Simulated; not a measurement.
# SiC (model cell, started as CsCl type): a soft mode frozen in

Which phase does SiC (model cell, started as CsCl type) fall into along its unstable mode, and how much energy does it gain?

Method: DFT PBEsol, scalar-relativistic, plane waves, norm-conserving pseudopotentials.

The structure was built from a prototype and need not be the compound's stable phase.

## Step 1: Set-up

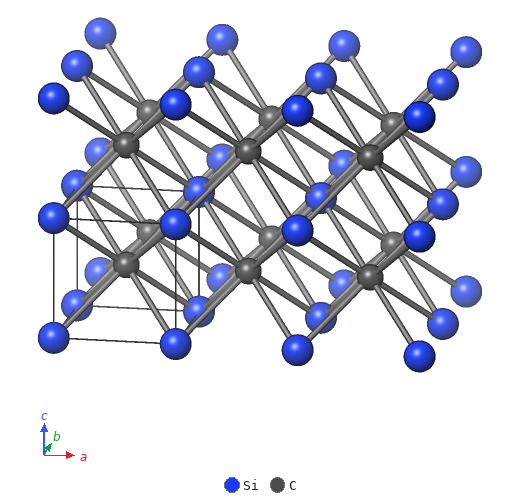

Start, viewed slightly off an axis; silicon blue, carbon dark grey. 3×2×2 cells are drawn. Some periodic images of atoms are drawn too.

## Step 2: The dispersion

The cell comes from relaxations at this level that are not shown. Stability and thermal properties need the whole zone. Linear response on a 4×4×4 q mesh gives force constants as far as a supercell of that size would.

File input.yaml:

```yaml
crystal:
  lattice:
    - [2.6224102767, 0.0, 0.0]
    - [0.0, 2.6224102767, 0.0]
    - [0.0, 0.0, 2.6224102767]
  atoms:
    - { symbol: Si, position: [0.0, 0.0, 0.0] }
    - { symbol: C, position: [0.5, 0.5, 0.5] }
kpoints:
  mp_grid: { grid: [16, 16, 16] }
hamiltonian:
  xc: pbesol
  pseudopotentials: { kind: nc }
scf:
  occupations: { method: methfessel_paxton, width: 0.2 }
output:
  eigenvalues: true
phonons:
  method: dfpt
  qmesh: [4, 4, 4]
  temperatures: { t_max: 1000, t_step: 50 }
  qpath:
    path:
      - [[0.0, 0.0, 0.0], [0.0, 0.5, 0.0], [0.5, 0.5, 0.0], [0.0, 0.0, 0.0], [0.5, 0.5, 0.5], [0.0, 0.5, 0.0]]
      - [[0.5, 0.5, 0.5], [0.5, 0.5, 0.0]]
    npoints: 10
```

Command:

```console
> dft run input.yaml --threads 4 --pin off --max-ram 10240MiB --backend cpu --events-out ev --progress --plain --runs-dir out
```

Numbers of over 12 decimals in the logs are rounded to 6 here.

Log:

```text
Engine: dft, aarch64-unknown-linux-gnu
Pseudopotentials: kind: nc
Pseudopotential: Si, nc, valence charge 4, recommended cutoff 489.804952 eV (normal), Si.nc.paw (PseudoDojo's, or run here from an input of PseudoDojo's: the run reads no file of this project's for it)
Pseudopotential: C, nc, valence charge 4, recommended cutoff 1115.666836 eV (normal), C.nc.paw (PseudoDojo's, or run here from an input of PseudoDojo's: the run reads no file of this project's for it)
Functional definition: PBEsol
  exchange = pbesol_x
  correlation = pbesol_c
Crystal: 2 atoms, lattice volume = 18.034 Å³
Basis set: ecut = 1115.666836 eV, 1551 PW (Γ), exchange–correlation on 60×60×60 points (8 copies of the dense FFT grid, shifted against one another)
Bands: 8, of which v1, the nominal top of the filled ones, is band 4 counted from 1 (3 counted from 0)
Symmetry: 48 space group operations
k-points: 165 of 4096
Non-local potential: Si, projectors of the file, l = 0: 2, l = 1: 2, l = 2: 2
Non-local potential: C, projectors of the file, l = 0: 2, l = 1: 2
Initial density: superposition of atomic densities (chi_scale 0.1, normalization cell, long waves kept (reshape's long-wave potential 0.00 eV rms))
Initial wavefunctions: pseudopotential atomic-orbital guess
Functional: x = pbesol(κ = 0.804, μ = 0.123457), c = pbesol(β = 0.046)
SCF iter   1: F=—  HF=-275.370358 eV  |F-HF|=—  |Δ(HF+E_count)|=         —  Δρ=6.22e-2  dr2=9.84e-1  ethr=3.10e-3  ⟨swp⟩=5.2  Hψ=9663  notcnv=0
preconditioner: auto → none  [metal: Δε(μ)=0.024 eV  Ē_g=12.789 eV  σ=0.200 eV  W_gap=0.10  n_scr=0 (ndim 8)  ℏωp=24.7 eV  f_vac=0.000  D(μ)=0.95/eV (n_scr^D=6)]
SCF iter   2: F=—  HF=-275.155573 eV  |F-HF|=—  |Δ(HF+E_count)|=   2.15e-1  S|Δr|=    0.00e0  Δρ=3.51e-2  dr2=2.23e-1  ethr=3.10e-3  ⟨swp⟩=5.4  Hψ=16663  notcnv=0
automatic band count: the SCF goes on with 12 bands, as 8 were too few: they end inside the smearing window of the response
SCF iter   3: F=—  HF=-275.095750 eV  |F-HF|=—  |Δ(HF+E_count)|=   5.98e-2  S|Δr|=    0.00e0  Δρ=9.32e-3  dr2=8.59e-3  ethr=2.79e-3  ⟨swp⟩=1.5  Hψ=3515  notcnv=0  defer=143
SCF iter   4: F=—  HF=-275.093229 eV  |F-HF|=—  |Δ(HF+E_count)|=   2.52e-3  S|Δr|=    0.00e0  Δρ=5.86e-4  dr2=3.40e-5  ethr=1.07e-4  ⟨swp⟩=2.0  Hψ=2212  notcnv=0  defer=143
SCF iter   5: F=—  HF=-275.093223 eV  |F-HF|=—  |Δ(HF+E_count)|=   6.32e-6  S|Δr|=    0.00e0  Δρ=1.13e-4  dr2=1.09e-6  ethr=4.25e-7  ⟨swp⟩=2.2  Hψ=2190  notcnv=0  defer=143
SCF iter   6: F=—  HF=-275.093223 eV  |F-HF|=—  |Δ(HF+E_count)|=   5.27e-7  S|Δr|=    0.00e0  Δρ=1.77e-5  dr2=2.57e-8  ethr=1.37e-8  ⟨swp⟩=1.3  Hψ=1649  notcnv=0  defer=143
SCF iter   7: F=—  HF=-275.093223 eV  |F-HF|=—  |Δ(HF+E_count)|=   1.91e-9  S|Δr|=    0.00e0  Δρ=1.45e-6  dr2=1.66e-10  ethr=3.21e-10  ⟨swp⟩=1.7  Hψ=1851  notcnv=0  defer=143
SCF iter   8: F=-275.093223 eV  HF=-275.093223 eV  |F-HF|=1.71e-13  |Δ(HF+E_count)|=  7.96e-12  S|Δr|=    0.00e0  Δρ=5.78e-8  dr2=2.53e-13  ethr=1.00e-12  ⟨swp⟩=10.0  Hψ=9549  notcnv=0
SCF 1 converged in 8 iterations: F = -275.093223 eV  dr2 = 2.53e-13
Initial density: read from a saved state, or passed on in memory by an earlier SCF of this step, an earlier step, the calling program or the single point that the run made first
iter 1 solved again at ethr=2.76e-9 eV; its pass at ethr=3.10e-3 eV (dr2=2.20e-7 eV) is discarded
SCF iter   1: F=—  HF=-275.093223 eV  |F-HF|=—  |Δ(HF+E_count)|=         —  Δρ=1.02e-7  dr2=1.44e-12  ethr=2.76e-9  ⟨swp⟩=3.4  Hψ=14310  notcnv=0
eigensolver tolerance schedule: the retry pair's looser diagonalisation over-reported the residual by 152723.01 of it (diagonalisation noise at 0.16 of the residual, at the tolerance the schedule requests for it); recorded, not acted on — ethr = c·dr2/N_el stays at c = 1.0e-1
preconditioner: auto → none  [metal: Δε(μ)=0.011 eV  Ē_g=12.592 eV  σ=0.200 eV  W_gap=0.05  n_scr=0 (ndim 8)  ℏωp=24.7 eV  f_vac=0.000  D(μ)=0.93/eV (n_scr^D=6)]
SCF iter   2: F=-275.093223 eV  HF=-275.093223 eV  |F-HF|=5.68e-13  |Δ(HF+E_count)|=   1.20e-8  S|Δr|=    0.00e0  Δρ=5.90e-8  dr2=7.82e-13  ethr=1.00e-12  ⟨swp⟩=4.8  Hψ=5889  notcnv=0
SCF 2 converged in 2 iterations: F = -275.093223 eV  dr2 = 7.82e-13
phonons: the bands overlap, so this run is a metal and interpolates without the dipole-dipole term. If the crystal is really an insulator or semiconductor, its LO-TO splitting is missing
NSCF: frozen V_eff on 165 k-points
NSCF: frozen V_eff on 405 k-points
DFPT response loops at q = (0, 0, 0) (fractional): preconditioner auto → Kerker (q_TF=auto, 2.383 Å⁻¹) (partly filled bands, converged f_vac=0.000); β = 1.00, the filter's whole step (`scf.mixing.beta` (0.50) is not read by the response loops under this deck's `scf.mixing.preconditioner`; to damp them name `kerker` or `kerker_dos`, under which they read `scf.mixing.beta`, and type it under 1.00, their step now; both keys bind the ground state too); Broyden in place of MSR1
NSCF: frozen V_eff on 2592 k-points
DFPT response loops at q = (0, 0, 0.25) (fractional): mixed as the last ones told, above
NSCF: frozen V_eff on 1458 k-points
DFPT response loops at q = (0, 0, -0.5) (fractional): mixed as the last ones told, above
NSCF: frozen V_eff on 4608 k-points
DFPT response loops at q = (0, 0.25, 0.25) (fractional): mixed as the last ones told, above
NSCF: frozen V_eff on 2592 k-points
DFPT response loops at q = (0, 0.25, -0.5) (fractional): mixed as the last ones told, above
NSCF: frozen V_eff on 1458 k-points
DFPT response loops at q = (0, -0.5, -0.5) (fractional): mixed as the last ones told, above
NSCF: frozen V_eff on 4352 k-points
DFPT response loops at q = (0.25, 0.25, 0.25) (fractional): mixed as the last ones told, above
NSCF: frozen V_eff on 4608 k-points
DFPT response loops at q = (0.25, 0.25, -0.5) (fractional): mixed as the last ones told, above
NSCF: frozen V_eff on 2592 k-points
DFPT response loops at q = (0.25, -0.5, -0.5) (fractional): mixed as the last ones told, above
NSCF: frozen V_eff on 810 k-points
DFPT response loops at q = (-0.5, -0.5, -0.5) (fractional): mixed as the last ones told, above
SCF converged after 8 iterations
Stability not checked: this state was not tested for a lower state beside it, because cold or Methfessel-Paxton smearing, or corrected tetrahedra, fill the levels in a way that the test cannot read (fill_not_monotonic; see scf.lower_state_search)
Free energy (F): -275.093223 eV
Harris-Foulkes:  -275.093223 eV  (|F-HF|=1.71e-13)
Internal energy: -275.092049 eV  (E = F + TS)
E sigma→0 (E₀):  -275.092929 eV
Entropy (-TS):   -0.001173 eV (-0.587 meV/atom)
Fermi energy:    13.064412 eV
--- Per-component energies (eV) ---
  E_band       = 50.270005
  E_kinetic    = 149.154753
  E_local      = -31.700370  (includes V_loc(G=0)·N_el)
  E_nonlocal   = 13.233321
  E_hartree    = 13.881687
  E_xc         = -99.933154
  E_vxc        = -108.181072  (∫ρ·V_xc dr)
  E_ewald      = -319.728286
  E_smearing   = -0.001173  (= −TS)
  E_closure    = -0.000000  (closes the sum)
  Σ components = -275.093223   (vs F -275.093223, Δ=0.00e0)
--- Band table (eV; the first three rows and the last of 165) ---
  k-point 0: bands = [-4.7257, 11.9113, 11.9113, 11.9113, 14.8586, 17.9244, 17.9244, 26.0528, ... 4 higher]
  k-point 1: bands = [-4.6493, 11.1151, 11.9668, 11.9668, 15.1663, 18.0013, 18.4862, 25.8531, ... 4 higher]
  k-point 2: bands = [-4.4204, 9.5365, 12.1306, 12.1306, 15.5807, 18.2304, 19.7869, 25.2822, ... 4 higher]
  k-point 164: bands = [6.1278, 8.5139, 8.5139, 8.5139, 11.4442, 11.4442, 11.4442, 13.9515, ... 4 higher]
--- Phonons (Γ-DFPT): 2 representative perturbations + reference (Σ response iterations 5) ---
  ASR residual: 2.384e-5 → 0.000e0 eV/Å²; symmetrization residual: 8.596e-8 eV/Å²
  ASR residual per site (eV/Å²): 2.38e-5 1.19e-5
  Γ frequencies (cm⁻¹): -343.03 -343.03 -343.03 0.00 0.00 0.00
--- Phonons (arbitrary-q DFPT): 10 irreducible q on the 4×4×4 mesh ---
  q = [0.0000, 0.0000, 0.0000] (star 1, of the zone-centre solve; hermiticity 4.72e-8, symmetrization 1.95e-15): -343.03 -343.03 -343.03 0.00 0.00 0.00
  q = [0.0000, 0.0000, 0.2500] (star 6, 4 solved perturbations in 4032 linear systems a pass and spin channel, the states on 1296 of 4096 k-point pairs; hermiticity 2.40e-7, symmetrization 6.78e-14, the responses' own estimated error 7.0e-5 eV/Å²): -366.41 -366.41 -176.52 -129.81 -129.81 248.44
  q = [0.0000, 0.0000, -0.5000] (star 3, 4 solved perturbations in 2268 linear systems a pass and spin channel, the states on 729 of 4096 k-point pairs; hermiticity 1.83e-14, symmetrization 7.97e-14, the responses' own estimated error 5.2e-5 eV/Å²): -445.01 -445.01 -186.81 -186.81 194.72 291.20
  q = [0.0000, 0.2500, 0.2500] (star 12, 4 solved perturbations in 7056 linear systems a pass and spin channel, the states on 2304 of 4096 k-point pairs; hermiticity 2.84e-8, symmetrization 8.32e-14, the responses' own estimated error 3.6e-5 eV/Å²): -441.53 -313.44 -251.76 -182.16 185.02 230.45
  q = [0.0000, 0.2500, -0.5000] (star 12, 6 solved perturbations on 1296 of 4096 k-point pairs; hermiticity 2.19e-7, symmetrization 1.99e-15, the responses' own estimated error 4.4e-5 eV/Å²): -590.34 -288.42 -218.47 77.84 250.35 299.25
  q = [0.0000, -0.5000, -0.5000] (star 3, 4 solved perturbations in 2268 linear systems a pass and spin channel, the states on 729 of 4096 k-point pairs; hermiticity 1.67e-7, symmetrization 2.04e-14, the responses' own estimated error 3.1e-5 eV/Å²): -794.66 -243.41 -60.04 -60.04 327.43 327.43
  q = [0.2500, 0.2500, 0.2500] (star 8, 2 solved perturbations on 2176 of 4096 k-point pairs; hermiticity 3.27e-7, symmetrization 1.32e-13, the responses' own estimated error 3.9e-5 eV/Å²): -512.57 -257.80 -257.80 179.78 179.78 189.24
  q = [0.2500, 0.2500, -0.5000] (star 12, 4 solved perturbations in 7056 linear systems a pass and spin channel, the states on 2304 of 4096 k-point pairs; hermiticity 2.90e-7, symmetrization 2.57e-14, the responses' own estimated error 3.5e-5 eV/Å²): -479.71 -198.08 -26.30 112.04 270.77 303.65
  q = [0.2500, -0.5000, -0.5000] (star 6, 4 solved perturbations in 4032 linear systems a pass and spin channel, the states on 1296 of 4096 k-point pairs; hermiticity 1.60e-8, symmetrization 6.51e-14, the responses' own estimated error 3.1e-5 eV/Å²): -393.15 91.15 188.23 188.23 320.67 320.67
  q = [-0.5000, -0.5000, -0.5000] (star 1, 2 solved perturbations on 405 of 4096 k-point pairs; hermiticity 1.50e-14, symmetrization 1.50e-13, the responses' own estimated error 2.9e-5 eV/Å²): 259.48 259.48 259.48 428.80 428.80 428.80
  sum rule: each row above includes the acoustic sum rule's correction from the zone centre's row sums; it moved no ω² by more than (0.52 cm⁻¹)²
  mesh force constants: q→R imaginary residual 3.10e-18; ASR residual 2.384e-5 → 0.000e0 eV/Å²; symmetrization residual 3.553e-15 eV/Å²
  interpolated dispersion: 62 rows × 6 modes
  density of states and harmonic sums: on the 24×24×24 q-mesh, interpolated from the force constants of a 4×4×4 supercell (no non-analytic term)
  largest difference from the sums on the solved wave vectors: F 8.65e-3 eV, S 1.15e-5 and C_V 5.31e-6 eV/K
  zero-point energy: 0.036235 eV/cell   skipped modes (ω ≤ 0): 1485, of them read as no rigid motion or as one in doubt: 1482 (3.329e0 modes/cell left out, lowest -794.66 cm⁻¹)   left out of the sums: 5.55e-1 of the cell's modes: C_V's classical limit lies that fraction below 3 k_B per atom; for a crystal, a wire or a layer, F and S can be off by more, and a phonons.interpolated_qmesh denser along its periods is the remedy for the sampling
```

Run time: 3.8 min. Hardware: 4 threads of Arm Neoverse V1, shared host; peak memory 3.5 GiB.

In the SCF lines HF is the Harris–Foulkes energy and dr2 the Hartree energy of the density residual, in eV; the loop may stop once dr2 is under the threshold and the program's other checks hold. Hψ counts applications of the Hamiltonian.

This step gave:

* volume per atom: 9.017 Å³
* gap on the k-mesh: 0 eV
* sum-rule residual before enforcement: 2.38e-5 eV/Å²
* lowest frequency on the path: -794.7 cm⁻¹
* point group: m-3m
* highest frequency on the path or at a solved wavevector: 428.8 cm⁻¹
* highest optical mode at the zone centre (no LO-TO term): -343.0 cm⁻¹
* lowest optical zone-centre mode: -343.0 cm⁻¹
* lowest mode on the q mesh (acoustic modes at Γ apart): -794.7 cm⁻¹

Frequencies (cm⁻¹) solved at each irreducible wavevector; negative means imaginary. Frequencies by wavevector, by row:

| q in reciprocal lattice units | star | mode 1 | mode 2 | mode 3 | mode 4 | mode 5 | mode 6 |
| --- | --- | --- | --- | --- | --- | --- | --- |
| 0 0 0 | 1 | -343 | -343 | -343 | 0 | 0 | 0 |
| 0 0 0.25 | 6 | -366.4 | -366.4 | -176.5 | -129.8 | -129.8 | 248.4 |
| 0 0 -0.5 | 3 | -445 | -445 | -186.8 | -186.8 | 194.7 | 291.2 |
| 0 0.25 0.25 | 12 | -441.5 | -313.4 | -251.8 | -182.2 | 185 | 230.4 |
| 0 0.25 -0.5 | 12 | -590.3 | -288.4 | -218.5 | 77.8 | 250.3 | 299.2 |
| 0 -0.5 -0.5 | 3 | -794.7 | -243.4 | -60 | -60 | 327.4 | 327.4 |
| 0.25 0.25 0.25 | 8 | -512.6 | -257.8 | -257.8 | 179.8 | 179.8 | 189.2 |
| 0.25 0.25 -0.5 | 12 | -479.7 | -198.1 | -26.3 | 112 | 270.8 | 303.6 |
| 0.25 -0.5 -0.5 | 6 | -393.1 | 91.2 | 188.2 | 188.2 | 320.7 | 320.7 |
| -0.5 -0.5 -0.5 | 1 | 259.5 | 259.5 | 259.5 | 428.8 | 428.8 | 428.8 |

Interpolated from a 4×4×4 q mesh. Phonon branches along the path, in cm⁻¹:

| point | branch 1 | branch 2 | branch 3 | branch 4 | branch 5 | branch 6 |
| --- | --- | --- | --- | --- | --- | --- |
| Γ | -343 | -343 | -343 | 0 | 0 | 0 |
| X | -445 | -445 | -187 | -187 | 195 | 291 |
| M | -795 | -243 | -60 | -60 | 327 | 327 |
| Γ | -343 | -343 | -343 | 0 | 0 | 0 |
| R | 260 | 260 | 260 | 429 | 429 | 429 |
| X | -445 | -445 | -187 | -187 | 195 | 291 |
| jump to R | 260 | 260 | 260 | 429 | 429 | 429 |
| M | -795 | -243 | -60 | -60 | 327 | 327 |

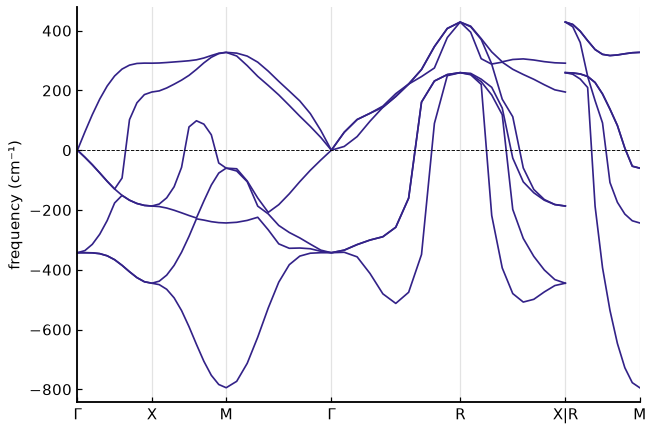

Phonon branches along the path.

Symmetry leaves 10 wavevectors to solve. The lowest mode among them, the acoustic zeros apart, lies at q = (0, -0.5, -0.5) and is imaginary, 794.7i cm⁻¹, so the energy falls along it.

## Step 3: The mode frozen in, largest atomic shift 0 Å

The mode followed lies at q = (0, 0.25, -0.5) with frequency 590.3i cm⁻¹, one of the unstable modes though not the softest. At small amplitude the distorted cell has space group no. 67 by a symmetry search on the positions. The undistorted cell that holds it gives the zero of energy on the same k mesh.

System of this step: SiC (model cell, started as CsCl type). It takes space group Pm-3m (No. 221, cubic). Conventional cell: a = 2.622 Å, b = 2.622 Å, c = 2.622 Å, α = 90.00°, β = 90.00°, γ = 90.00°. Si has 8 C at 2.27 Å nearest. Nearest to C lie 8 Si at 2.27 Å. Farther neighbours are not listed.

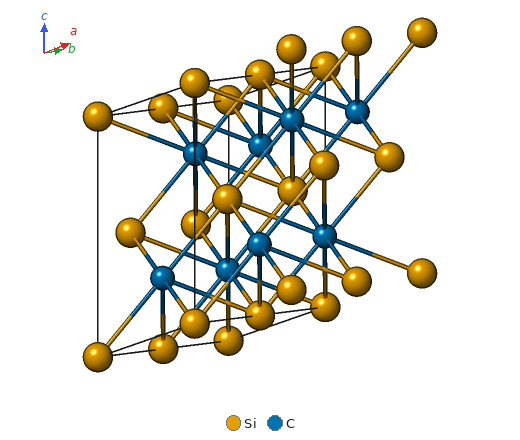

The cell of this step (silicon orange, carbon blue). 2×1×1 cells are drawn. Some periodic images of atoms are drawn too.

File input.yaml:

```yaml
crystal:
  lattice:
    - [-2.6224102767, 0.0, 0.0]
    - [0.0, 0.0, -5.2448205534]
    - [0.0, -5.2448205534, -2.6224102767]
  atoms:
    - { symbol: Si, position: [0.0, 0.75, 0.5] }
    - { symbol: Si, position: [0.0, 0.25, 0.5] }
    - { symbol: Si, position: [0.0, 0.5, 0.0] }
    - { symbol: Si, position: [0.0, 0.0, 0.0] }
    - { symbol: C, position: [0.5, 0.625, 0.25] }
    - { symbol: C, position: [0.5, 0.125, 0.25] }
    - { symbol: C, position: [0.5, 0.375, 0.75] }
    - { symbol: C, position: [0.5, 0.875, 0.75] }
kpoints:
  mp_grid: { grid: [14, 8, 8] }
hamiltonian:
  xc: pbesol
  pseudopotentials: { kind: nc }
scf:
  occupations: { method: methfessel_paxton, width: 0.2 }
output:
  forces: true
  stress: true
  eigenvalues: true
```

Log:

```text
[...]
Crystal: 8 atoms, lattice volume = 72.138 Å³
Basis set: ecut = 1115.666836 eV, 6113 PW (Γ), exchange–correlation on 60×120×128 points (8 copies of the dense FFT grid, shifted against one another)
Bands: 24, of which v1, the nominal top of the filled ones, is band 16 counted from 1 (15 counted from 0)
Symmetry: 32 space group operations
[...]
k-points: 168 of 896
[...]
k-point 0: bands = [... 12 lower, 12.6002, 12.6002, 13.9448, 13.9460, 14.6368, 14.6368, 14.8580, 17.9241, ... 4 higher]
  k-point 1: bands = [... 12 lower, 11.9664, 13.8276, 13.8287, 14.3550, 14.4378, 14.9456, 15.1656, 17.9898, ... 4 higher]
  k-point 2: bands = [... 12 lower, 12.2593, 13.5243, 13.5254, 14.1335, 15.2341, 15.5799, 16.3831, 17.4341, ... 4 higher]
  k-point 167: bands = [... 12 lower, 10.1491, 10.6059, 10.6059, 12.1508, 12.5983, 13.6433, 13.6433, 13.8395, ... 4 higher]
[key lines of the parts left out:]
SCF converged after 7 iterations
Free energy (F): -1100.383714 eV
Fermi energy:    13.067329 eV
P = ⅓ Tr σ = -0.2065 GPa (-2.065 kbar)
```

Elapsed: 15 s, on 4 threads; peak memory 1 GiB; 60 s of CPU time.

This step gave:

```
pressure                         : -0.2065 GPa
energy from the undistorted cell : 0 meV/atom
```

The run ends at a pressure of -0.21 GPa.

## Step 4: The mode frozen in, largest atomic shift 0.6 Å

The atoms are moved along the unstable eigenvector, the largest shift by 0.6 Å, with the cell fixed.

input.yaml, the sections that differ from step 3:

```yaml
crystal:
  lattice:
    - [-2.6224102767, 0.0, 0.0]
    - [0.0, 0.0, -5.2448205534]
    - [0.0, -5.2448205534, -2.6224102767]
  atoms:
    - { symbol: Si, position: [0.0, 0.75, 0.5] }
    - { symbol: Si, position: [0.0, 0.25, 0.5] }
    - { symbol: Si, position: [0.0, 0.5, 0.0] }
    - { symbol: Si, position: [0.0, 0.0, 0.0] }
    - { symbol: C, position: [0.728797151, 0.625, 0.25] }
    - { symbol: C, position: [0.271202849, 0.125, 0.25] }
    - { symbol: C, position: [0.271202849, 0.375, 0.75] }
    - { symbol: C, position: [0.728797151, 0.875, 0.75] }
# kpoints, hamiltonian, scf, output: as in step 3
```

Log:

```text
[...]
Crystal: 8 atoms, lattice volume = 72.138 Å³
Basis set: ecut = 1115.666836 eV, 6113 PW (Γ), exchange–correlation on 60×120×128 points (8 copies of the dense FFT grid, shifted against one another)
Bands: 24, of which v1, the nominal top of the filled ones, is band 16 counted from 1 (15 counted from 0)
Symmetry: 8 space group operations
[...]
k-points: 168 of 896
[...]
k-point 0: bands = [... 12 lower, 12.1636, 12.1983, 12.3669, 14.4285, 14.9506, 14.9657, 15.3537, 16.6921, ... 4 higher]
  k-point 1: bands = [... 12 lower, 12.1214, 12.4713, 13.8868, 14.3253, 14.7463, 15.1845, 15.6069, 16.7478, ... 4 higher]
  k-point 2: bands = [... 12 lower, 11.9162, 12.6730, 14.0506, 14.5757, 15.3903, 15.7092, 15.9837, 16.8645, ... 4 higher]
  k-point 167: bands = [... 12 lower, 9.5535, 10.5191, 10.8888, 11.2900, 11.8022, 12.4221, 13.2229, 14.6062, ... 4 higher]
[key lines of the parts left out:]
SCF converged after 7 iterations
Free energy (F): -1105.118697 eV
Fermi energy:    12.859599 eV
P = ⅓ Tr σ = 2.8677 GPa (28.677 kbar)
```

Wall time 17 s (4 threads); peak memory 1 GiB; 66 s of CPU time.

This step gave:

- pressure: 2.868 GPa
- energy from the undistorted cell: -592.0 meV/atom

The energy, extrapolated to zero smearing, is -591.96 meV/atom against the undistorted cell.

The run ends at a pressure of 2.87 GPa, with forces up to 1.8 eV/Å.

[end of part 1 of 3]

[Logs are printed without paths, hosts, clocks, repeated set-up lines and the standing remarks that a program may print on its own settings, such as how far it seeks lower states.]

[Hosts, paths, dates, database ids (printed as entryN), source tags and the programs' standing remarks are cut or masked in the printed files.]
